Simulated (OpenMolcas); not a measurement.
Single-point calculation of BHCl (charge +1) (part 1 of 2)

- system: BHCl, charge +1
- method: MRCI/STO-3G (OpenMolcas 26.06)

The geometry is that of the parent species in another charge or spin state. The geometry comes from this level: GFN2-xTB.

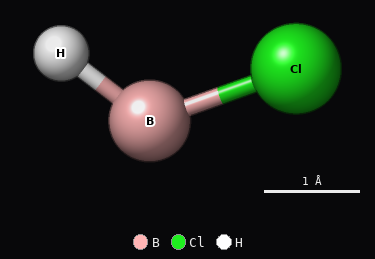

**Figure 1.** The structure as given in the input (ball-and-stick view, seen at a tilt). Bond lengths as drawn: B–Cl 1.66 Å and B–H 1.17 Å.

The input
```
&GATEWAY
 BasLib=$CurrDir
 Coord
 3
 angstrom
 B        0.065510      -0.473360      -0.022510
 Cl       0.900690       0.828710       0.585190
 H       -0.966200      -0.355340      -0.562680
 Basis=STO-3G
 Group=NoSym

&SEWARD

&RASSCF
 FileOrb=$CurrDir/step2.RasOrb
 Spin=1
 Nactel=2 0 0
 Inactive=10
 Ras2=2
 OrbListing=Nothing
 OrbAppear=Compact

&MOTRA
 LumOrb
 Frozen=6

&GUGA
 Electrons=10
 Spin=1
 Inactive=4
 Active=2
 CIAll=1

&MRCI
 SDCI
```

Run on 1 thread of Arm Neoverse V1, 24 GiB of memory available, shared host.

Launched with:
```bash
export MOLCAS_MEM=1860
pymolcas step5.input > step5.log
```

Output
```
--- Start Module: gateway ---

                                              &GATEWAY

                       available to each process: 1.9 GB of memory, 1 thread

 Basis Set     1 Label: B.STO-3G
 Basis set is read from library:.
 basistype.tbl is not found

 Basis Set     2 Label: CL.STO-3G
 Basis set is read from library:.
 basistype.tbl is not found

 Basis Set     3 Label: H.STO-3G
 Basis set is read from library:.
 basistype.tbl is not found

++    Symmetry information:
      ---------------------

                    Character Table for C1

                             E
                    a        1  x, y, xy, Rz, z, xz, Ry, yz, Rx, I
--

++    Basis set information:
      ----------------------

      Basis set label: B.STO-3G.........

      Electronic valence basis set:
      ------------------
      Associated Effective Charge   5.000000 au
      Associated Actual Charge      5.000000 au
      Nuclear Model: Point charge

      Shell  nPrim  nBasis  Cartesian Spherical Contaminant
         s       6       2        X
         p       3       1        X

      Basis set label: CL.STO-3G.........

      Electronic valence basis set:
      ------------------
      Associated Effective Charge  17.000000 au
      Associated Actual Charge     17.000000 au
      Nuclear Model: Point charge

      Shell  nPrim  nBasis  Cartesian Spherical Contaminant
         s       9       3        X
         p       6       2        X

      Basis set label: H.STO-3G.........

      Electronic valence basis set:
      ------------------
      Associated Effective Charge   1.000000 au
      Associated Actual Charge      1.000000 au
      Nuclear Model: Point charge

      Shell  nPrim  nBasis  Cartesian Spherical Contaminant
         s       3       1        X
--

++    Molecular structure info:
      -------------------------

                    ************************************************
                    **** Cartesian Coordinates / bohr, angstrom ****
                    ************************************************

     Center  Label                x              y              z                     x              y              z
        1      B1               0.123796      -0.894521      -0.042538              0.065510      -0.473360      -0.022510
        2      CL2              1.702057       1.566035       1.105849              0.900690       0.828710       0.585190
        3      H3              -1.825853      -0.671495      -1.063311             -0.966200      -0.355340      -0.562680

                    ***************************************
                    *    InterNuclear Distances / bohr    *
                    ***************************************

               1 B1            2 CL2           3 H3
    1 B1       0.000000
    2 CL2      3.140706        0.000000
    3 H3       2.211979        4.707223        0.000000

                    *******************************************
                    *    InterNuclear Distances / angstrom    *
                    *******************************************

               1 B1            2 CL2           3 H3
    1 B1       0.000000
    2 CL2      1.661990        0.000000
    3 H3       1.170529        2.490955        0.000000
--

            Nuclear Potential Energy             32.93586727 au

--- Stop Module: gateway /rc=_RC_ALL_IS_WELL_ ---

--- Start Module: seward ---

                                              &SEWARD

                       available to each process: 1.9 GB of memory, 1 thread

               SEWARD will generate:
                  Multipole Moment integrals up to order  2
                  Kinetic Energy integrals
                  Nuclear Attraction integrals (point charge)
                  One-Electron Hamiltonian integrals
                  Velocity integrals
                  Orbital angular momentum around (  1.2566   0.9415   0.7902 )
                  Velocity quadrupole around (  1.2566   0.9415   0.7902 )
                  Two-Electron Repulsion integrals

                   Integrals are discarded if absolute value <: 1.00E-14
                   Integral cutoff threshold is set to       <: 1.00E-16

            Nuclear Potential Energy             32.93586727 au

      Basis set specifications :
      Symmetry species         a
      Basis functions           15

--- Stop Module: seward /rc=_RC_ALL_IS_WELL_ ---

--- Start Module: rasscf ---

                                              &RASSCF

                       available to each process: 1.9 GB of memory, 1 thread

      Header of the ONEINT file:
      --------------------------

      OrdInt status: non-squared

      Cartesian coordinates in angstrom:
      -----------------------------------------------------
      No.  Label        X            Y            Z
      -----------------------------------------------------
       1   B1         0.06551000  -0.47336000  -0.02251000
       2   CL2        0.90069000   0.82871000   0.58519000
       3   H3        -0.96620000  -0.35534000  -0.56268000
      -----------------------------------------------------
      Nuclear repulsion energy =   32.93586727

++    Wave function specifications:
      -----------------------------

      Number of closed shell electrons          20
      Number of electrons in active shells       2
      Max number of holes in RAS1 space          0
      Max nr of electrons in RAS3 space          0
      Number of inactive orbitals               10
      Number of active orbitals                  2
      Number of secondary orbitals               3
      Spin quantum number                      0.0
      State symmetry                             1
--

++    Orbital specifications:
      -----------------------

      Symmetry species                           1
                                                 a
      Frozen orbitals                            0
      Inactive orbitals                         10
      Active orbitals                            2
      RAS1 orbitals                              0
      RAS2 orbitals                              2
      RAS3 orbitals                              0
      Secondary orbitals                         3
      Deleted orbitals                           0
      Number of basis functions                 15
--

++    CI expansion specifications:
      ----------------------------

      Number of CSFs                             3
      Number of spin combinations                3
      Number of determinants                     4
      Number of root(s) required                 1
      Root chosen for geometry opt.              1
      CI root used                               1

      highest root included in the CI            1
      max. size of the explicit Hamiltonian      3
--

++    Optimization specifications:
      ----------------------------

      RASSCF algorithm: Conventional
      Maximum number of macro iterations       200
      Maximum number of SX iterations          100
      Threshold for RASSCF energy            1.000E-08
      Threshold for max MO rotation          1.000E-01
      Threshold for max BLB element          1.000E-04
      Level shift parameter                  5.000E-01
      Make Quasi-Newton update
--

      The MO-coefficients are taken from the file:
      step2.RasOrb
      Title: RASSCF average (pseudo-natural) orbitals

      Total molecular charge    1.00

      ************************************************************************************************************************
      *                                            Wave function control section                                             *
      ************************************************************************************************************************

                                         RASSCF iterations: Energy and convergence statistics
                                         ----------------------------------------------------

          iter iter root      energy       change     param      element    value   shift minimum  type update hh:mm:ss
 Nr of preliminary CI iterations:   1
        1   1    4    1  -479.20378625    0.00E+00   1.83E-05    9  14 1 -2.58E-05   0.00   0.00    SX    NO    0:00:00
        2   1    4    1  -479.20378625   -1.11E-09   6.83E-06    7  12 1 -3.97E-06   0.00   0.00    SX    NO    0:00:00
        3   1    4    1  -479.20378625   -2.59E-11  -4.97E-06    9  14 1 -6.52E-06   0.00   0.00    SX    NO    0:00:00
        4   1    3    1  -479.20378625   -9.15E-11  -4.43E-06   11  14 1  1.61E-06   0.00   0.00    SX    NO    0:00:00
      Convergence after  4 iterations
        5   1    3    1  -479.20378625   -1.05E-11  -4.43E-06   10  13 1  1.91E-06   0.00   0.00    SX    NO    0:00:00

      ************************************************************************************************************************
                                                      Wave function printout:
                       occupation of active orbitals, and spin coupling of open shells (u,d: Spin up or down)
      ************************************************************************************************************************

      Note: transformation to natural orbitals
      has been made, which may change the order of the CSFs.

      printout of CI-coefficients larger than  0.05 for root  1
      energy=    -479.203786
      conf/sym  11     Coeff  Weight
             1  20   0.99183 0.98373
             3  02  -0.12754 0.01627

      Natural orbitals and occupation numbers for root  1
      sym 1:   1.967469   0.032531

      ************************************************************************************************************************
      *                                                    Final results                                                     *
      ************************************************************************************************************************

++    Final optimization conditions:
      ------------------------------

      Average CI energy                            -479.20378625
      RASSCF energy for state  1                   -479.20378625
      Super-CI energy                                -0.00000000
      RASSCF energy change                           -0.00000000
      Max change in MO coefficients               4.752E-06
      Max non-diagonal density matrix element    -4.428E-06
      Maximum BLB matrix element                  1.914E-06
      (orbital pair  10,  13 in symmetry   1)
      Norm of electronic gradient            3.530E-06
--

      Final state energy(ies):
      ------------------------

::    RASSCF root number  1 Total energy:   -479.20378625
      Von Neumann Entropy (Root   1) =  0.11992

      Mulliken population analysis for root number:  1
      -----------------------------------------------

++    Molecular charges:
      ------------------

      Mulliken charges per centre
      ---------------------------

                B1      CL2     H3
      Total    4.3588 16.7880  0.8532

      N-E      0.6412  0.2120  0.1468

      Total electronic charge=   22.000000

      Total            charge=    1.000000
--

      Expectation values of various properties for root number:  1
      -----------------------------------------------------------

++    Molecular properties:
      ---------------------

      Charge (e):
                      =    1.0000
      Dipole Moment (debye):
      Origin of the operator (angstrom)=    0.6650    0.4982    0.4182
                   X= -2.1597E+00               Y= -4.0528E+00               Z= -1.6551E+00           Total=  4.8815E+00
      Center of Charge (angstrom)
                     X=    0.21531468               Y=   -0.34553978               Z=    0.07359916
      Quadrupole Moment (debye*angstrom):
      Origin of the operator (angstrom)=    0.6650    0.4982    0.4182
                  XX= -1.3995E+01              XY=  2.1759E+00              XZ=  1.0346E+00              YY= -1.0356E+01
                  YZ=  1.7878E+00              ZZ= -1.4652E+01
      In traceless form (debye*angstrom)
                  XX= -1.4908E+00              XY=  3.2639E+00              XZ=  1.5520E+00              YY=  3.9672E+00
                  YZ=  2.6817E+00              ZZ= -2.4764E+00
--

      Average orbitals are written to the RASORB file
      Natural orbitals for root   1 are written to the RASORB.1 file
      Spin density orbitals for root   1 are written to the SPDORB.1 file

--- Stop Module: rasscf /rc=_RC_ALL_IS_WELL_ ---

--- Start Module: motra ---

                                               &MOTRA

                       available to each process: 1.9 GB of memory, 1 thread

      *** WARNING: Default frozen orbitals is overwritten by user input.
      *** Default values:   6

      Header of the integral files:

      Header of MO coefficients source file:
      * RASSCF average (pseudo-natural) orbitals

      Cartesian coordinates in angstrom:
      -----------------------------------------------------
      No.  Label        X            Y            Z
      -----------------------------------------------------
       1   B1         0.06551000  -0.47336000  -0.02251000
       2   CL2        0.90069000   0.82871000   0.58519000
       3   H3        -0.96620000  -0.35534000  -0.56268000
      -----------------------------------------------------
      Nuclear repulsion energy =   32.93586727

      Orbital specifications:
      -----------------------

      Symmetry species:              1
      Number of basis functions:    15
      Frozen orbitals:               6
      Deleted orbitals:              0
      Number of orbitals used:       9

       SYMMETRY  BASIS FUNCTIONS       ORBITALS      INTEGRALS   CPU(SEC)  I/O(SEC)
        1 1 1 1   15  15  15  15     9   9   9   9        1035       0.00      0.00

       TOTAL CPU TIME(SEC)    0.00TOTAL I/O TIME(SEC)    0.00

--- Stop Module: motra /rc=_RC_ALL_IS_WELL_ ---

--- Start Module: guga ---

                                               &GUGA

                       available to each process: 1.9 GB of memory, 1 thread
```

The OpenMolcas run behind this (3 atoms in its input) took 1.8 s of wall time on one thread of Arm Neoverse V1. The machine was shared, so the time is rough.
